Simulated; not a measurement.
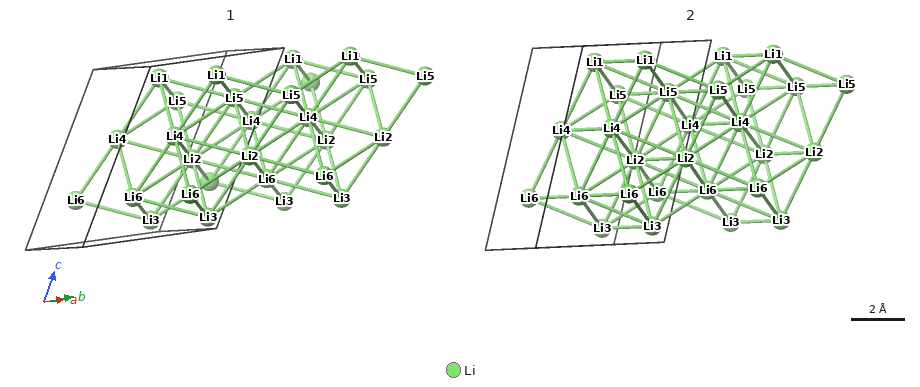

Two geometries of solid Li (a generated structure, set up in P-1) (coarse preliminary run), drawn at one scale. One is the start of a relaxation, the other its converged end. Style: ball-and-stick. Shown: the cell of the calculation, repeated 2 × 2 × 1 with one cell outlined, from a free direction.

Theory: DFT PBE, scalar-relativistic, plane waves, PAW. (plane-wave cutoff 420 eV; k-point mesh 6 × 4 × 2; occupations gaussian; smearing width 0.1 eV; no spin polarisation; cell and atoms relaxed; force threshold 0.04 eV/Å; at most 70 steps)

Which geometry has the lower energy?

Answer. Structure 1 is the relaxed one. After 7 accepted moves (9 points after the start) the energy has fallen by 15.2 meV per atom. Largest force component: 0.046 eV/Å at the start, 0.011 eV/Å at the end. The pressure goes from 0.06 to 0.02 GPa. The line search rejected the trial step at point 6 of the run. The SCF was repeated once at an unchanged geometry on a basis and grid sized afresh for the cell, which shifted the energy by 0.1 meV per atom at most. The largest moves relative to the cell, 0.039 Å, are those of Li1 and Li3. Li1 goes roughly along −a. The volume changes by −0.1 %, with a 3.134 → 3.565 Å (+13.7 %), b 5.272 → 5.470 Å (+3.7 %), c 7.933 → 7.377 Å (−7.0 %), α 75.9° → 63.0°, β 79.3° → 76.1°, γ 73.3° → 71.4°. Among the contacts that change: Li1–Li1 3.134 → 3.565 Å, Li2–Li4 3.026 → 3.263 Å, Li1–Li5 3.039 → 3.265 Å, Li1–Li3 3.089 → 3.271 Å. The space group stays P-1 (No. 2). The run took 30 s on 1 thread of Arm Neoverse V1 (shared host), peak memory 0.34 GiB.

Limits of the set-up: the k-point mesh is coarse for a cell with partly filled bands.
